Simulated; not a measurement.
## NiO2 monolayer (1T): phonons and vibrational spectra

The cell of NiO2 monolayer (1T) is at rest. What are its phonons? After the zone centre comes a 6×6×1 q mesh on a 12×12×1 k mesh.

Calculated with an electronic-structure code; DFT PBEsol, scalar-relativistic, plane waves, PAW.

## 1. The starting structure

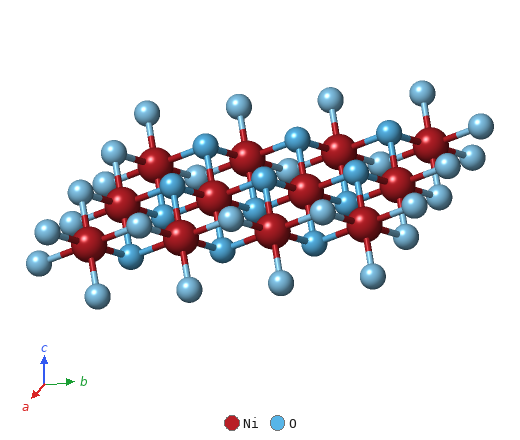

The cell as given, from a free direction (nickel red, oxygen blue). 2×3×1 cells are drawn. Some periodic images of atoms are drawn too.

The cell holds 3 atoms: 1 Ni and 2 O. Its edges and angles: a = 2.783 Å, b = 2.783 Å, c = 28.308 Å, α = 90.0°, β = 90.0°, γ = 120.0°. Vacuum lies along c.

## 2. Zone-centre response

The cell comes from relaxations at this level that are not shown. The zone centre comes first: it holds the modes that light can see, as far as symmetry allows. The response to a homogeneous field gives the Born charges and the dielectric tensor, and its change with displacement the Raman tensors.

input.yaml reads:

```yaml
crystal:
  lattice:
    - [2.7833748402, 0.0, 0.0]
    - [-1.3916874201, 2.4104733198, 0.0]
    - [0.0, 0.0, 28.308]
  atoms:
    - { symbol: Ni, position: [0.0, 0.0, 0.3532570298] }
    - { symbol: O, position: [0.3333333333, 0.6666666667, 0.386228826] }
    - { symbol: O, position: [0.6666666667, 0.3333333333, 0.3202852336] }
  periodic: [true, true, false]
kpoints:
  mp_grid: { grid: [12, 12, 1] }
hamiltonian:
  xc: pbesol
scf:
  occupations: { method: fixed }
output:
  eigenvalues: true
phonons:
  method: dfpt
  dielectric: true
  raman: true
```

Run with:

```sh
$ dft run input.yaml --threads 4 --pin off --max-ram 14336MiB --backend cpu --events-out ev --progress --plain --runs-dir out
```

Numbers of over 12 decimals in the logs are rounded to 6 here.

The program printed:

```text
Warning: phonons.dielectric: true without phonons.rigid_motions: the static dielectric tensor ε⁰ will be withheld (ε∞, Z* and the rows of modes are given); for a crystal or a slab, whose only rigid motions are the translations, set phonons.rigid_motions: translations
Warning: crystal.symmetry: narrowed to the stabiliser of the run's FFT grids — unitary ops 12 → 6. A phonons.method: dfpt run fills in the rows of the dynamical matrix that it does not solve by its symmetry operations, which is exact only for operations that map its FFT grids onto themselves: filled in by any other, the frequencies could depend on the order in which like atoms are typed, or, by more than the grids' own error, on where the crystal sits among the grids' points. Excluded: 6 operations. The run can therefore solve more perturbations, solve them on more k-points, or both, and cost more. [rest of the remark cut]
Engine: dft, aarch64-unknown-linux-gnu
Pseudopotentials: kind: paw
Pseudopotential: Ni, paw, valence charge 18, recommended cutoff 420 eV (normal), Ni.paw
Pseudopotential: O, paw, valence charge 6, recommended cutoff 420 eV (normal), O.paw
Functional definition: PBEsol
  exchange = pbesol_x
  correlation = pbesol_c
Crystal: 3 atoms, lattice volume = 189.925 Å³
Basis set: ecut = 420 eV, 3755 PW (Γ), exchange–correlation on 40×40×384 points (8 copies of the dense FFT grid, shifted against one another)
Bands: 19, of which v1, the nominal top of the filled ones, is band 15 counted from 1 (14 counted from 0)
Symmetry: 12 space group operations
k-points: 43 of 144 (irreducible under 2 space group operations, time reversal used)
Non-local potential: Ni, projectors of the file, l = 0: 3, l = 1: 2, l = 2: 3, l = 3: 1
Non-local potential: O, projectors of the file, l = 0: 2, l = 1: 2, l = 2: 1
PAW form: soft (Blöchl's): semilocal exchange-correlation on the pseudo side does not see the compensation charge
PAW frozen core: Ni, regenerated for the run's functional, and the local potential with it (the file was generated under x = pbe(κ = 0.804, μ = 0.219515), c = pbe(β = 0.066725))
PAW frozen core: O, regenerated for the run's functional, and the local potential with it (the file was generated under x = pbe(κ = 0.804, μ = 0.219515), c = pbe(β = 0.066725))
PAW one-centre angular grid: Ni, 590 points (default); XC on 64 Gauss nodes
PAW one-centre angular grid: O, 110 points (default); XC on 64 Gauss nodes
Initial density: superposition of atomic densities (neutral atoms: chi_scale 0, normalization atom), corrected by the library's trained network
Initial wavefunctions: pseudopotential atomic-orbital guess
Functional: x = pbesol(κ = 0.804, μ = 0.123457), c = pbesol(β = 0.046)
SCF iter   1: F=—  HF=-6923.851615 eV  |F-HF|=—  |Δ(HF+E_count)|=         —  Δρ=6.42e-3  dr2=3.99e-2  ethr=1.77e-3  ⟨swp⟩=6.4  Hψ=4409  notcnv=0  defer=86
preconditioner: auto → Resta (q_TF=auto, 2.006 Å⁻¹)  ε∞=2.1  [insulator: Δε(μ)=1.349 eV  Ē_g=12.058 eV  n_scr=18 (ndim 8)  ℏωp=12.6 eV  f_vac=0.832  ε∞_Penn≈2.1  vacuum switching on, ρ_ref=1.1e-2 e/Å³]
SCF iter   2: F=—  HF=-6923.836489 eV  |F-HF|=—  |Δ(HF+E_count)|=   1.51e-2  Δρ=1.32e-3  dr2=9.05e-4  ethr=1.33e-4  ⟨swp⟩=3.2  Hψ=2207  notcnv=0  defer=86
SCF iter   3: F=—  HF=-6923.836915 eV  |F-HF|=—  |Δ(HF+E_count)|=   4.26e-4  Δρ=9.96e-4  dr2=1.31e-3  ethr=3.02e-6  ⟨swp⟩=3.6  Hψ=1987  notcnv=0  defer=86
SCF iter   4: F=—  HF=-6923.837079 eV  |F-HF|=—  |Δ(HF+E_count)|=   1.64e-4  Δρ=1.46e-3  dr2=2.73e-3  ethr=3.02e-6  ⟨swp⟩=3.0  Hψ=1817  notcnv=0  defer=86
SCF iter   5: F=—  HF=-6923.836847 eV  |F-HF|=—  |Δ(HF+E_count)|=   2.32e-4  Δρ=1.10e-4  dr2=7.82e-6  ethr=3.02e-6  ⟨swp⟩=3.2  Hψ=1358  notcnv=0  defer=86
SCF iter   6: F=—  HF=-6923.836864 eV  |F-HF|=—  |Δ(HF+E_count)|=   1.76e-5  Δρ=9.69e-5  dr2=1.02e-5  ethr=2.61e-8  ⟨swp⟩=3.2  Hψ=1914  notcnv=0  defer=86
SCF iter   7: F=—  HF=-6923.836863 eV  |F-HF|=—  |Δ(HF+E_count)|=   1.61e-6  Δρ=1.58e-5  dr2=1.53e-7  ethr=2.61e-8  ⟨swp⟩=3.0  Hψ=1491  notcnv=0  defer=86
SCF iter   8: F=—  HF=-6923.836935 eV  |F-HF|=—  |Δ(HF+E_count)|=   7.27e-5  Δρ=2.01e-6  dr2=3.53e-9  ethr=5.11e-10  ⟨swp⟩=3.3  Hψ=1866  notcnv=0  defer=86
SCF iter   9: F=—  HF=-6923.836935 eV  |F-HF|=—  |Δ(HF+E_count)|=  7.54e-10  Δρ=1.33e-6  dr2=1.27e-9  ethr=1.18e-11  ⟨swp⟩=3.8  Hψ=2073  notcnv=0  defer=86
SCF iter  10: F=-6923.836935 eV  HF=-6923.836935 eV  |F-HF|=4.91e-11  |Δ(HF+E_count)|=  2.02e-10  Δρ=9.48e-8  dr2=2.10e-11  ethr=1.00e-12  ⟨swp⟩=21.9  Hψ=9545  notcnv=0
SCF 1 converged in 10 iterations: F = -6923.836935 eV  dr2 = 2.10e-11
  greatest PAW one-centre occupation: 1.000 electrons in one spin orbital (limit 2), on the Ni atom at site 0 (counted from 0), in its partial waves of l = 0
DFPT response loops at Γ: preconditioner auto → none (the input reference at scf.mixing.eps_inf says where Resta's filter doesn't serve); β = 0.50; Broyden in place of MSR1
── the response to a field inside a basis, on 18×18×2 k-points: an SCF that follows is theirs, and a resumed run solves both again ──
Bands: 16, of which v1, the nominal top of the filled ones, is band 15 counted from 1 (14 counted from 0)
k-points: 171 of 648 (irreducible under 2 space group operations, time reversal used)
Initial density: handed on by an earlier stage of this run
Initial wavefunctions: pseudopotential atomic-orbital guess (no wavefunctions were taken with the density)
Eigensolver: Dense (171 Hₖ)
SCF iter   1: F=—  HF=-6923.832561 eV  |F-HF|=—  |Δ(HF+E_count)|=         —  Δρ=2.50e-4  dr2=2.09e-5  ethr=1.00e-1
preconditioner: auto → Resta (q_TF=auto, 2.006 Å⁻¹)  ε∞=4.0  [insulator: Δε(μ)=1.297 eV  Ē_g=7.322 eV  n_scr=18 (ndim 8)  ℏωp=12.6 eV  f_vac=0.832  ε∞_Penn≈4.0  vacuum switching on, ρ_ref=3.9e-3 e/Å³]
SCF iter   2: F=—  HF=-6923.832568 eV  |F-HF|=—  |Δ(HF+E_count)|=   7.15e-6  Δρ=2.23e-4  dr2=6.10e-5  ethr=6.97e-8
SCF iter   3: F=—  HF=-6923.832583 eV  |F-HF|=—  |Δ(HF+E_count)|=   1.51e-5  Δρ=3.45e-4  dr2=1.54e-4  ethr=6.97e-8  recentre
SCF iter   4: F=—  HF=-6923.832565 eV  |F-HF|=—  |Δ(HF+E_count)|=   1.77e-5  Δρ=2.07e-5  dr2=3.48e-7  ethr=6.97e-8
SCF iter   5: F=—  HF=-6923.832565 eV  |F-HF|=—  |Δ(HF+E_count)|=   1.22e-7  Δρ=1.13e-5  dr2=1.97e-7  ethr=1.16e-9
SCF iter   6: F=—  HF=-6923.832566 eV  |F-HF|=—  |Δ(HF+E_count)|=   2.37e-8  Δρ=1.24e-6  dr2=3.09e-9  ethr=6.55e-10
SCF iter   7: F=—  HF=-6923.832566 eV  |F-HF|=—  |Δ(HF+E_count)|=   1.70e-8  Δρ=1.06e-6  dr2=1.58e-9  ethr=1.03e-11
SCF iter   8: F=—  HF=-6923.832566 eV  |F-HF|=—  |Δ(HF+E_count)|=   6.49e-9  Δρ=3.14e-7  dr2=1.38e-10  ethr=5.28e-12
SCF iter   9: F=-6923.832566 eV  HF=-6923.832566 eV  |F-HF|=3.64e-11  |Δ(HF+E_count)|=  5.91e-11  Δρ=6.24e-8  dr2=5.76e-12  ethr=1.00e-12
SCF 1 converged in 9 iterations: F = -6923.832566 eV  dr2 = 5.76e-12
  greatest PAW one-centre occupation: 1.000 electrons in one spin orbital (limit 2), on the Ni atom at site 0 (counted from 0), in its partial waves of l = 1
DFPT response loops at Γ: mixed as the last ones told, above
DFPT response loops at Γ: mixed as the last ones told, above
SCF converged after 10 iterations
Free energy (F): -6923.836935 eV
Harris-Foulkes:  -6923.836935 eV  (|F-HF|=4.91e-11)
Internal energy: -6923.836935 eV  (E = F + TS)
E sigma→0 (E₀):  -6923.836935 eV
Fermi energy:    -8.055395 eV
--- Per-component energies (eV) ---
  E_band       = -960.317432
  E_kinetic    = 623.845533
  E_local      = -80366.092789  (includes V_loc(G=0)·N_el)
  E_nonlocal   = 723.358634
  E_hartree    = 39463.161788
  E_xc         = -228.971019
  E_vxc        = -294.659221  (∫ρ·V_xc dr)
  E_paw        = -1887.555129  (= ΣΔE_a)
  E_vpaw       = -573.097410  (= ΣTr[D̂ρ^β])
  E_aug_tail   = 0.004805  (compensation charges beyond the density's cutoff)
  E_ewald      = 34748.143377
  E_core_change = 0.267865  (= ΣΔE_core)
  E_smearing   = -0.000000  (= −TS)
  E_closure    = 0.000000  (closes the sum)
  Σ components = -6923.836935   (vs F -6923.836935, Δ=0.00e0)
--- Band table (eV; the first three rows and the last of 43) ---
  k-point 0: bands = [... 11 lower, -9.3875, -9.0480, -9.0480, -8.1283, -5.5977, -5.5977, -0.6932, -0.2672]
  k-point 1: bands = [... 11 lower, -9.2465, -9.1438, -8.8957, -8.0673, -5.8401, -5.6547, -0.4659, -0.0953]
  k-point 2: bands = [... 11 lower, -9.3403, -8.8428, -8.7123, -8.0755, -6.3899, -5.7717, 0.1521, 0.4118]
  k-point 42: bands = [... 11 lower, -10.1459, -9.4896, -9.0553, -8.3597, -6.4018, -6.3250, 4.0789, 4.1440]
--- Phonons (Γ-DFPT): 6 representative perturbations + reference, on 43 of 144 k-points (Σ response iterations 33) ---
  ASR residual: 2.024e-4 → 0.000e0 eV/Å²; symmetrization residual: 4.237e-6 eV/Å²
  The last average, over the group as it would stand without the narrowing to the FFT grids, took up to 9.147e-7 eV/Å² of the zone centre's force constants
  ASR residual per site (eV/Å²): 2.02e-4 1.04e-4 1.03e-4
  Γ frequencies (cm⁻¹): 0.00 0.00 0.00 496.92 496.92 571.89 577.99 577.99 659.19
  ε∞ (high-frequency dielectric tensor):
        3.188967    -0.000000    -0.000000
       -0.000000     3.188967    -0.000000
       -0.000000     0.000000     1.107258
  α∞ (the layer's polarisability for a field applied outside it; Å, Gaussian; ε∞ is over the cell's 28.308 Å):
        4.931041    -0.000000    -0.000000
       -0.000000     4.931041    -0.000000
       -0.000000     0.000000     0.241618
  ε⁰ (static dielectric tensor): not given — the deck does not say what the cell's rigid motions are, and on a molecule in a box or a wire the rigid rotations would enter the sum over the modes at Γ. For a crystal or a slab, whose only rigid motions are the translations, set phonons.rigid_motions: translations.
  Born effective charges Z* (e; rows j = field, columns β = displacement):
    site 0:
         3.69228   -0.00000   -0.00000
        -0.00000    3.69228   -0.00000
        -0.00000    0.00000    0.19115
    site 1:
        -1.84614    0.00000    0.00000
         0.00000   -1.84614    0.00000
         0.00000   -0.00000   -0.09558
    site 2:
        -1.84614    0.00000    0.00000
         0.00000   -1.84614    0.00000
         0.00000   -0.00000   -0.09558
  Z* charge neutrality: 1.506e-3 e pre-enforcement
  solved inside a basis spanned on kpoints, on 18×18×2 k-points: ε∞ is read to err by 9.5e-3, Z* by 2.1e-2 e (field_mesh: kpoints solves on kpoints); Z* is corrected for what the basis lacks
  Raman tensors (in the event stream and the table raman_tensors.tsv): an entry may err by 1.3e-1 Å², one of the second-order susceptibility by 1.2e-19 pm/V (basis, points and sum rule); their sum over the sites missed zero by 1.776e-15 Å² ahead of its enforcement
  optical modes at Γ without the LO–TO term, one row a degenerate level:
      ω (cm⁻¹)  modes    IR ((D/Å)²/amu)  static Raman (Å⁴/amu)  depolarisation
        496.92      2             0.0000               332.6360           0.750
        571.89      1             0.0000               100.1300           0.099
        577.99      2            30.3764                 0.0000               —
        659.19      1             0.0407                 0.0000               —
```

Wall time 5.4 min (4 threads of Arm Neoverse V2, shared host); peak memory 2.2 GiB; 21 min of CPU time.

In the SCF lines HF is the Harris–Foulkes energy and dr2 the Hartree energy of the density residual, in eV; the loop may stop once dr2 is under the threshold and the program's other checks hold. Hψ counts applications of the Hamiltonian.

This run has no spin polarisation, although Ni can carry a moment.

Numbers from this step:

* gap on the k-mesh: 1.303 eV
* sum-rule residual before enforcement: 2.02e-4 eV/Å²
* miss of the charge sum rule: 0.001506 e
* estimated error of the dielectric tensor: 0.009549
* estimated error of the Born charges: 0.02107 e
* point group: -3m
* area per atom: 2.236 Å²
* highest optical mode at the zone centre (no LO-TO term): 659.2 cm⁻¹
* lowest optical zone-centre mode: 496.9 cm⁻¹
* largest Born charge (third of the trace): 2.525 e

Without the LO-TO term. Patterns of degenerate modes are one choice out of their space. The modes at Γ (shares of kinetic energy by element, %):

| mode | frequency (cm⁻¹) | symmetry | Ni % | O % |
| --- | --- | --- | --- | --- |
| 1 | 0.0 | acoustic | 65 | 35 |
| 2 | 0.0 | acoustic | 65 | 35 |
| 3 | 0.0 | acoustic | 65 | 35 |
| 4 | 496.9 | Eg | 0 | 100 |
| 5 | 496.9 | Eg | 0 | 100 |
| 6 | 571.9 | A1g | 0 | 100 |
| 7 | 578.0 | Eu | 35 | 65 |
| 8 | 578.0 | Eu | 35 | 65 |
| 9 | 659.2 | A2u | 35 | 65 |

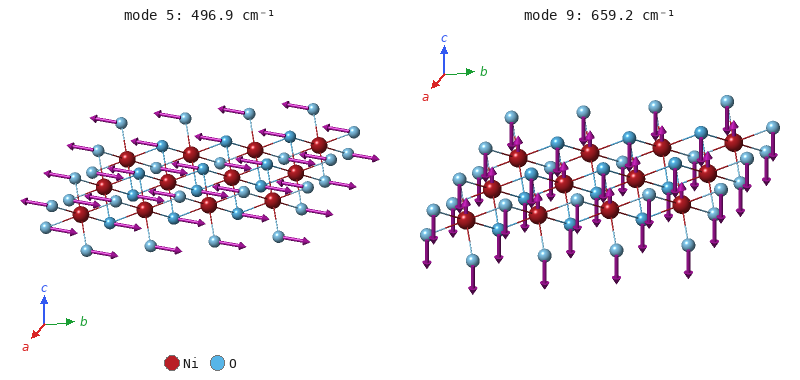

Displacement patterns of modes 5 and 9 at Γ; arrows are exaggerated. 2×3×1 cells are drawn. Some periodic images of atoms are drawn too.

High-frequency dielectric tensor, averaged over the cell of height 28.3 Å or as lengthened by the program, vacuum included. Tensor:

|  | x | y | z |
| --- | --- | --- | --- |
| x | 3.189 | 0 | 0 |
| y | 0 | 3.189 | 0 |
| z | 0 | 0 | 1.107 |

Born charge (rows field, columns displacement) (e), principal values of the symmetric part by kind of site:

| atom | atoms with these values | low | middle | high | mean |
| --- | --- | --- | --- | --- | --- |
| Ni1 | 1 | 0.19 | 3.69 | 3.69 | 2.53 |
| O2 | 2 | -1.85 | -1.85 | -0.10 | -1.26 |

In full for Ni1:

```
3.69 0.00 0.00
0.00 3.69 0.00
0.00 0.00 0.19
```

Transverse modes. Lines of the infrared spectrum (strongest = 100):

| position (cm⁻¹) | label | relative intensity |
| --- | --- | --- |
| 497 | Eg | 0.0 |
| 572 | A1g | 0.0 |
| 578 | Eu | 100 |
| 659 | A2u | 0.1 |

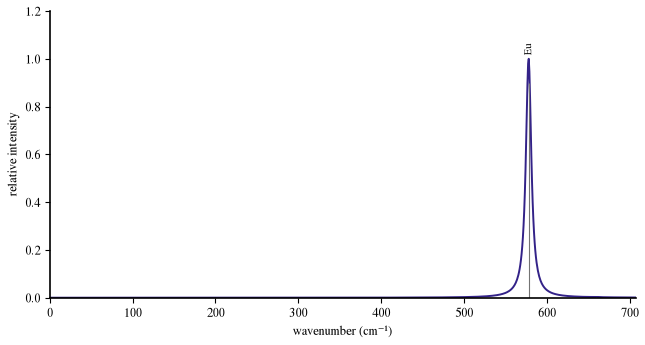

The infrared spectrum, broadened with Lorentzians of width 8 cm⁻¹; bars mark the lines.

Activity x (w_L - w)^4 (n + 1)/w, 532 nm, 300 K; the tensors are static ones, while 532 nm light lies above the computed direct gap, where resonance would change the heights. Raman lines, with heights relative to the strongest:

| position (cm⁻¹) | label | relative intensity |
| --- | --- | --- |
| 497 | Eg | 100 |
| 572 | A1g | 25 |
| 578 | Eu | 0.0 |
| 659 | A2u | 0.0 |

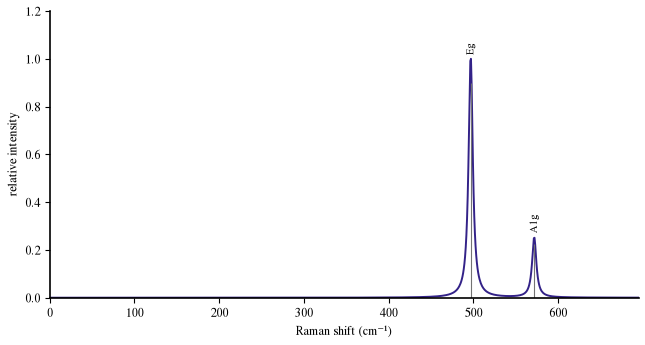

The Raman spectrum, broadened with Lorentzians of width 6 cm⁻¹; bars mark the lines.

Before it was imposed, the acoustic sum rule was missed by 2.0e-4 eV/Å² and the charge sum rule by 0.0015 e. Small misses are needed for a sound result but don't prove that mesh and cutoff are converged. The lowest optical mode is real, 497 cm⁻¹.

[end of part 1 of 2]

[Logs are printed without paths, hosts, clocks, repeated set-up lines and the standing remarks that a program may print on its own settings, such as how far it seeks lower states.]

[Hosts, paths, dates, database ids (printed as entryN), source tags and the programs' standing remarks are cut or masked in the printed files.]
